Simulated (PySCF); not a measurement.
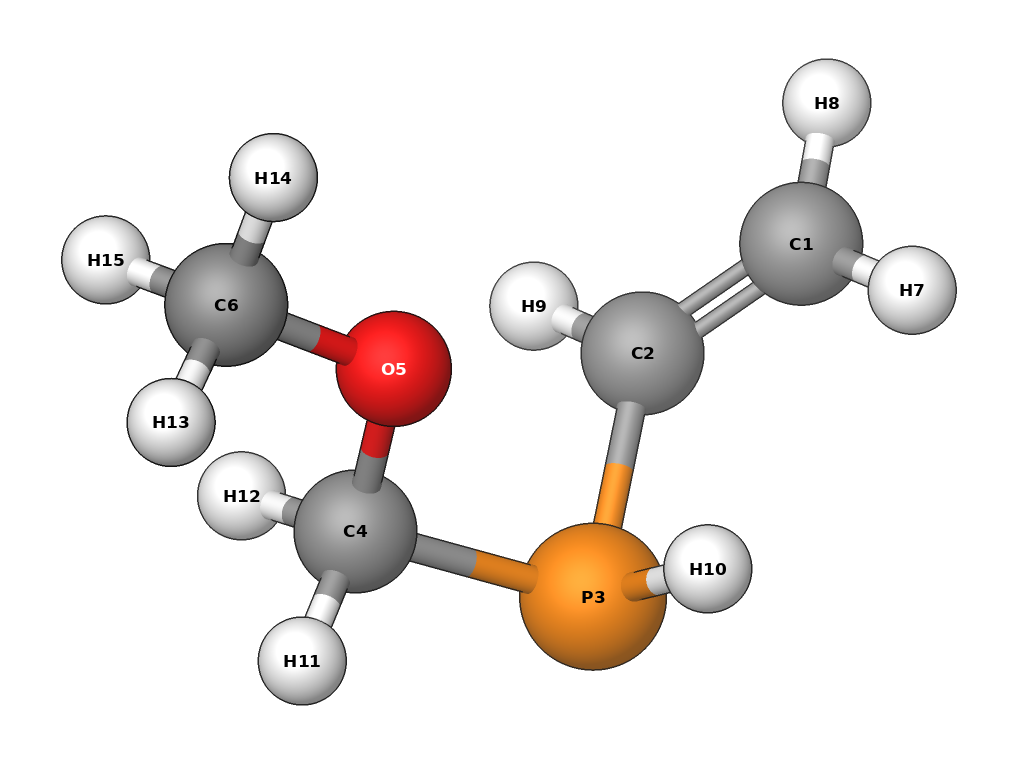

Computed geometry: GFN2-xTB optimisation. No frequency run is at hand to confirm it as a minimum. Properties computed with B3LYP/pcJ-1 indirect spin-spin coupling, non-relativistic, gas phase (PySCF 2.14.0). Isotopes: 13C, 1H, 17O, 31P.

Give the spin–spin coupling constants of these pairs, with the number of bonds between them: C2/P3, P3/C4, P3/H10, P3/H9, P3/O5, P3/H11, P3/H12, P3/H8, P3/H7.

```json
{"pair": "C2, P3", "bonds apart": "1", "J (Hz)": "−23.2"}
{"pair": "P3, C4", "bonds apart": "1", "J (Hz)": "−27.0"}
{"pair": "P3, H10", "bonds apart": "1", "J (Hz)": "215.9"}
{"pair": "P3, H9", "bonds apart": "2", "J (Hz)": "37.7"}
{"pair": "P3, O5", "bonds apart": "2", "J (Hz)": "3.2"}
{"pair": "P3, H11", "bonds apart": "2", "J (Hz)": "19.4"}
{"pair": "P3, H12", "bonds apart": "2", "J (Hz)": "10.3"}
{"pair": "P3, H8", "bonds apart": "3", "J (Hz)": "15.6"}
{"pair": "P3, H7", "bonds apart": "3", "J (Hz)": "9.2"}
```

The geometry is semi-empirical. Around P such bond lengths and angles can be off by a tenth of an ångström or more and by several degrees, and values that hang on the shape move with them.

Run time: the B3LYP/pcJ-1 indirect spin-spin coupling run behind this (15 atoms in its input) took 2.8 min of wall time on one thread (processor not recorded).
